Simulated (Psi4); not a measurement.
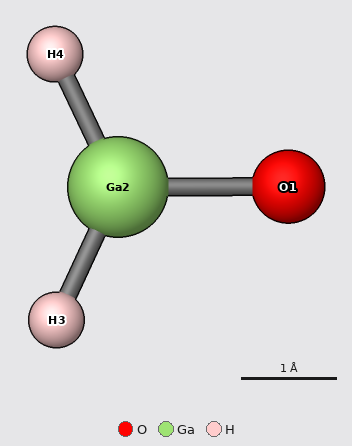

The structure as given in the input (ball-and-stick view, seen on its broad side; atoms are numbered from 1 in the order of the input). Sticks mark near contacts. Bond lengths as drawn: Ga–H 1.56 Å and Ga–O 1.79 Å.

## Single-point calculation of GaH2O

The run: single-point calculation of GaH2O, multiplicity 2. Method and program: CASSCF/6-31G, ROHF, sfX2C (Psi4 1.11).

The geometry comes from this level: PBE0-D4/def2-TZVP.

**Input (gah2o.py)**
```python
import psi4

psi4.set_memory('1600 MB')
psi4.set_num_threads(1)
psi4.core.set_output_file('run.log', False)

molecule = psi4.geometry("""
0 2
O     -0.885700    -0.494600     1.322100
Ga     0.078800     0.019500    -0.100900
H     -0.675200    -0.040800    -1.460300
H      1.537600     0.455600     0.218700
symmetry c1
""")

options = {'basis': '6-31G', 'reference': 'rohf', 'scf_type': 'pk', 'restricted_docc': [18], 'mcscf_type': 'conv', 'mcscf_algorithm': 'ts', 'mcscf_maxiter': 40, 'active': [6], 'nat_orbs': True, 'mcscf_r_convergence': 0.0001, 'mcscf_e_convergence': 1e-06, 'relativistic': 'x2c'}
psi4.set_options(options)

e, wfn = psi4.energy('pbe1pbe', return_wfn=True)
print('E =', round(e, 9))
```

Run on 1 thread of Intel Xeon @ 2.50GHz (Skylake/Cascade Lake), 16 GiB of memory available, shared host.

Command:
```bash
python gah2o.py
```

**What the run reported**

| quantity | value |
| --- | --- |
| outcome | refused by the program |

**Diagnosis**

Some settings of this run were drawn to be unusual or wrong (method set to pbe1pbe (from casscf)). The program refused the input: “psi4.driver.p4util.exceptions.MissingMethodError: Method=pbe1pbe is not available for any derivative level.”

Timing: the Psi4 run behind this (4 atoms in its input) lasted 1.4 s of wall time on one thread of Intel Xeon Platinum 8259CL (Skylake/Cascade Lake). The machine was shared with other jobs, which can slow a run.
